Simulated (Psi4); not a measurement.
HfIF₃: single-point calculation

The run: single-point calculation of HfIF₃, SMILES [F][Hf]([F])([F])[I]. Method and program: r2SCAN/def2-TZVPP, RKS, dispersion D4, core potentials def2 (Psi4 1.11).

The geometry comes from this level: own PBE0/def2-TZVP.

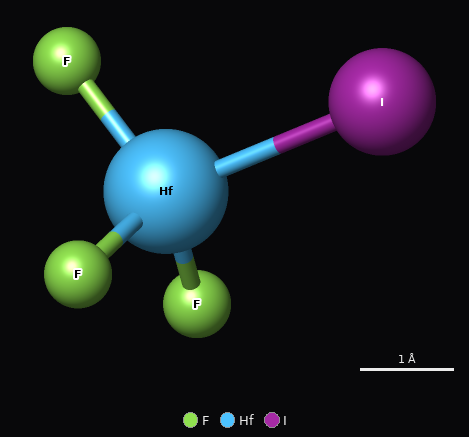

Fig. 1: The structure (ball-and-stick view, seen at a tilt). Sticks mark near contacts. Bond lengths as drawn: F–Hf 1.89 Å and Hf–I 2.71 Å.

**Results in brief**

| quantity | value |
| --- | --- |
| outcome | converged |
| total energy | −645.761737 hartree |
| dispersion energy | −0.000954 hartree |
| basis functions | 199 |
| HOMO | −7.54 eV |
| LUMO | −2.03 eV |
| dipole moment | 0.14 D |
| hardware | 2 threads of Intel Xeon (Granite Rapids), 64 GiB of memory available, shared host |
| wall time | 19 s (CPU time 51 s) |
| peak memory | 1.8 GiB |

**The input (job.in)**
```
memory 3.3 GB

molecule {
  F     -0.781740    -0.288430     1.750510
  Hf     0.010650    -0.162200     0.042220
  F      1.723990    -0.950640     0.105670
  F     -1.051260    -1.118470    -1.190230
  I      0.211440     2.431680    -0.715740
  symmetry c1
}

set {
  basis                def2-TZVPP
  scf_type             df
  dft_radial_points    99
  dft_spherical_points 590
}

result, w = energy("r2scan-d4", return_wfn=True)
```

Launched with:
```bash
psi4 -i job.in -o job.out -n 2
```

**Output**
```
Psi4 1.11 release

   => Loading Basis Set <=

    Name: DEF2-TZVPP
    Role: ORBITAL
    Keyword: BASIS

    !!!  WARNING: ECP capability is in beta. Please check occupations closely.  !!!

   => R2SCAN-D4(BJ,EEQ)ATM: Empirical Dispersion <=

        a1 =       0.515592
        a2 =       5.773429
       alp =      16.000000
        s6 =       1.000000
        s8 =       0.601875
        s9 =       1.000000
        ga =       3.000000
        gc =       2.000000
        wf =       6.000000

         ---------------------------------------------------------
                                   SCF
                              RKS Reference
                        2 Threads,   3147 MiB Core
         ---------------------------------------------------------

  ==> Geometry <==

    Molecular point group: c1
    Full point group: C1

    Geometry (in Angstrom), charge = 0, multiplicity = 1:

       Center              X                  Y                   Z               Mass
    ------------   -----------------  -----------------  -----------------  -----------------
         F           -0.855062446757    -0.933246998333     1.944496549944    18.998403162730
         HF          -0.062672446757    -0.807016998333     0.236206549944   179.946557000000
         F            1.650667553243    -1.595456998333     0.299656549944    18.998403162730
         F           -1.124582446757    -1.763286998333    -0.996243450056    18.998403162730
         I            0.138117553243     1.786863001667    -0.521753450056   126.904471900000

  Running in c1 symmetry.

  Rotational constants: A =      0.09426  B =      0.02143  C =      0.02143 [cm^-1]
  Rotational constants: A =   2825.73632  B =    642.44651  C =    642.31137 [MHz]
  Nuclear repulsion =  285.374433085769738

  Charge       = 0
  Multiplicity = 1
  Electrons    = 64
  Nalpha       = 32
  Nbeta        = 32

  ==> Algorithm <==

  SCF Algorithm Type is DF.
  DIIS enabled.
  MOM disabled.
  Fractional occupation disabled.
  Guess Type is SAD.
  Energy threshold   = 1.00e-06
  Density threshold  = 1.00e-06
  Integral threshold = 1.00e-12

  ==> Primary Basis <==

  Basis Set: DEF2-TZVPP
    Blend: DEF2-TZVPP
    Number of shells: 65
    Number of basis functions: 199
    Number of Cartesian functions: 238
    Spherical Harmonics?: true
    Max angular momentum: 4

  Core potential: DEF2-TZVPP
    Number of shells: 8
    Number of ECP primitives: 39
    Number of ECP core electrons: 88
    Max angular momentum: 3

  ==> DFT Potential <==

   => LibXC <=

    Version 7.1.2

   => Composite Functional: R2SCAN-D4BJEEQATM <=

    r2SCAN Meta-GGA XC Functional  (0.1021/acs.jpclett.0c02405)

    Deriv               =              1
    GGA                 =           TRUE
    Meta                =           TRUE

    Exchange Hybrid     =          FALSE
    MP2 Hybrid          =          FALSE

   => Exchange Functionals <=

    1.0000   XC_MGGA_X_R2SCAN

   => Correlation Functionals <=

    1.0000   XC_MGGA_C_R2SCAN

   => LibXC Density Thresholds  <==

    XC_MGGA_C_R2SCAN:  1.00E-15
    XC_MGGA_X_R2SCAN:  1.00E-11

   => Molecular Quadrature <=

    Radial Scheme          =       TREUTLER
    Pruning Scheme         =           NONE
    Nuclear Scheme         =       TREUTLER

    Blocking Scheme        =         OCTREE
    BS radius alpha        =              1
    Pruning alpha          =              1
    Radial Points          =             99
    Spherical Points       =            590
    Total Points           =         278685
    Total Blocks           =           2142
    Max Points             =            256
    Max Functions          =            177
    Weights Tolerance      =       1.00E-15

   => Loading Basis Set <=

    Name: (DEF2-TZVPP AUX)
    Role: JKFIT
    Keyword: DF_BASIS_SCF

  ==> Integral Setup <==

  DFHelper Memory: AOs need 0.194 GiB; user supplied 0.194 GiB.
  SCF_SUBTYPE=INCORE selected. In-core MEM_DF algorithm will be used.
  Using in-core AOs.

  ==> MemDFJK: Density-Fitted J/K Matrices <==

    J tasked:                   Yes
    K tasked:                    No
    wK tasked:                   No
    Memory [MiB]:               198
    Algorithm:                 Core
    Schwarz Cutoff:           1E-12
    Mask sparsity (%):      10.4543
    Fitting Condition:        1E-10

   => Auxiliary Basis Set <=

  Basis Set: (DEF2-TZVPP AUX)
    Blend: DEF2-UNIVERSAL-JKFIT
    Number of shells: 166
    Number of basis functions: 676
    Number of Cartesian functions: 929
    Spherical Harmonics?: true
    Max angular momentum: 6

  Cached 50.0% of DFT collocation blocks in 1.295 [GiB].

  Minimum eigenvalue in the overlap matrix is 1.2684244097E-03.
  Reciprocal condition number of the overlap matrix is 2.8186108666E-04.
    Using symmetric orthogonalization.

  ==> Pre-Iterations <==

  SCF Guess: Superposition of Atomic Densities via on-the-fly atomic UHF (no occupation information).

   -------------------------
    Irrep   Nso     Nmo
   -------------------------
     A        199     199
   -------------------------
    Total     199     199
   -------------------------

  ==> Iterations <==

                           Total Energy        Delta E     RMS |[F,P]|

   @DF-RKS iter SAD:  -642.62995715799536   -6.42630e+02   0.00000e+00
   @DF-RKS iter   1:  -645.22902619644151   -2.59907e+00   6.17509e-03 ADIIS/DIIS
   @DF-RKS iter   2:  -641.81709100174396    3.41194e+00   1.60124e-02 ADIIS/DIIS
   @DF-RKS iter   3:  -645.66407974857395   -3.84699e+00   2.50970e-03 ADIIS/DIIS
   @DF-RKS iter   4:  -645.73905490893128   -7.49752e-02   1.13061e-03 ADIIS/DIIS
   @DF-RKS iter   5:  -645.76016757363743   -2.11127e-02   3.54947e-04 ADIIS/DIIS
   @DF-RKS iter   6:  -645.76160472589606   -1.43715e-03   7.90226e-05 DIIS
   @DF-RKS iter   7:  -645.76172832561554   -1.23600e-04   2.65145e-05 DIIS
   @DF-RKS iter   8:  -645.76173620400925   -7.87839e-06   9.71606e-06 DIIS
   @DF-RKS iter   9:  -645.76173730736832   -1.10336e-06   3.61596e-06 DIIS
   @DF-RKS iter  10:  -645.76173747009932   -1.62731e-07   4.18368e-07 DIIS
  Energy and wave function converged.

  ==> Post-Iterations <==

   Electrons on quadrature grid:
      Ntotal   =   63.9999894241 ; deviation = -1.058e-05

    Orbital Energies [Eh]
    ---------------------

    Doubly Occupied:

       1A    -24.495098     2A    -24.495085     3A    -24.495078
       4A     -6.792793     5A     -4.808042     6A     -4.804997
       7A     -4.804994     8A     -2.486908     9A     -1.860824
      10A     -1.859262    11A     -1.859260    12A     -1.856485
      13A     -1.856483    14A     -1.367789    15A     -1.367762
      16A     -1.349174    17A     -1.128774    18A     -1.106262
      19A     -1.106204    20A     -0.668235    21A     -0.438903
      22A     -0.438872    23A     -0.436370    24A     -0.421249
      25A     -0.421216    26A     -0.409569    27A     -0.396666
      28A     -0.396664    29A     -0.395260    30A     -0.319557
      31A     -0.277102    32A     -0.277077

    Virtual:

      33A     -0.074454    34A     -0.074371    35A     -0.055853
      36A     -0.033106    37A     -0.023661    38A     -0.023598
      39A      0.074264    40A      0.094049    41A      0.094111
      42A      0.104430    43A      0.146751    44A      0.146857
      45A      0.174137    46A      0.180146    47A      0.180250
      48A      0.192100    49A      0.192214    50A      0.204043
      51A      0.247616    52A      0.247660    53A      0.288430
      54A      0.319796    55A      0.319932    56A      0.409071
      57A      0.409708    58A      0.468754    59A      0.527909
      60A      0.531494    61A      0.552843    62A      0.553707
      63A      0.618718    64A      0.619180    65A      0.629370
      66A      0.639425    67A      0.665084    68A      0.694758
      69A      0.694890    70A      0.729068    71A      0.733029
      72A      0.733138    73A      0.762652    74A      0.782704
      75A      0.782901    76A      0.808625    77A      0.808643
      78A      0.837963    79A      0.847369    80A      0.873072
      81A      0.875192    82A      0.875323    83A      0.918717
      84A      0.918902    85A      0.975237    86A      0.975677
      87A      1.017964    88A      1.135879    89A      1.136162
      90A      1.142074    91A      1.176526    92A      1.184033
      93A      1.184480    94A      1.226840    95A      1.238667
      96A      1.239089    97A      1.349492    98A      1.376105
      99A      1.376147   100A      1.382399   101A      1.382451
     102A      1.414382   103A      1.415297   104A      1.465603
     105A      1.500991   106A      1.501150   107A      1.508058
     108A      1.551790   109A      1.578200   110A      1.578489
     111A      1.659377   112A      1.668108   113A      1.668261
     114A      1.693571   115A      2.047272   116A      2.087340
     117A      2.087702   118A      2.103664   119A      2.176056
     120A      2.176852   121A      2.277945   122A      2.462772
     123A      2.463575   124A      2.503873   125A      2.565160
     126A      2.565442   127A      2.607173   128A      2.607371
     129A      2.662331   130A      2.709288   131A      3.019931
     132A      3.021861   133A      3.054619   134A      3.054743
     135A      3.183282   136A      3.183601   137A      3.241166
     138A      3.345129   139A      3.358375   140A      3.358676
     141A      3.388633   142A      3.402925   143A      3.403617
     144A      3.722848   145A      3.723132   146A      3.846964
     147A      4.131816   148A      4.132374   149A      4.240869
     150A      4.342419   151A      6.938636   152A      6.938685
     153A      6.942068   154A      6.942103   155A      6.943132
     156A      6.946662   157A      6.949101   158A      6.949142
     159A      6.956265   160A      6.956280   161A      6.956304
     162A      6.959923   163A      6.972276   164A      6.976183
     165A      6.976203   166A      6.996330   167A      6.996414
     168A      7.007196   169A      7.007231   170A      7.012537
     171A      7.043153   172A      8.358678   173A      8.378665
     174A      8.378949   175A      8.390303   176A      8.427667
     177A      8.428070   178A      8.623510   179A      8.623847
     180A      8.644261   181A      8.731350   182A      8.731508
     183A      8.748395   184A      8.748621   185A      8.794444
     186A      8.812140   187A     34.565147   188A     34.565165
     189A     34.706372   190A     40.637246   191A     41.833075
     192A     41.841942   193A     42.977392   194A     56.882301
     195A     56.882693   196A     57.061844   197A     80.449856
     198A    118.113287   199A    742.930012

    Final Occupation by Irrep:
              A
    DOCC [    32 ]
    NA   [    32 ]
    NB   [    32 ]

  @DF-RKS Final Energy:  -645.76173747009932

   => Energetics <=

    Nuclear Repulsion Energy =            285.3744330857697378
    One-Electron Energy =               -1585.7863940903548610
    Two-Electron Energy =                 714.3978130726908375
    DFT Exchange-Correlation Energy =     -59.7466359568269780
    Empirical Dispersion Energy =          -0.0009535813781907
    VV10 Nonlocal Energy =                  0.0000000000000000
    Total Energy =                       -645.7617374700993196

Computation Completed

Properties will be evaluated at   0.000000,   0.000000,   0.000000 [a0]

Properties computed using the SCF density matrix

 Multipole Moments:

 ------------------------------------------------------------------------------------
     Multipole            Electronic (a.u.)      Nuclear  (a.u.)        Total (a.u.)
 ------------------------------------------------------------------------------------

 L = 1.  Multiply by 2.5417464519 to convert [e a0] to [Debye]
 Dipole X            :          0.4936468           -0.4911901            0.0024567
 Dipole Y            :          6.9331261           -6.8796385            0.0534876
 Dipole Z            :         -1.9427056            1.9309773           -0.0117283
 Magnitude           :                                                    0.0548134

 ------------------------------------------------------------------------------------

	total time  =         18 seconds =       0.30 minutes

    Psi4 run time: 0:00:17.95
```

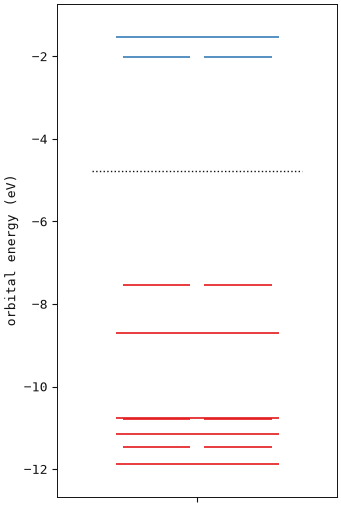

Fig. 2: Orbital energies near the frontier; the dotted line parts filled from empty levels, and levels within 0.02 eV of each other stand side by side. Highest filled −7.54 eV, lowest empty −2.03 eV, 5.51 eV apart.
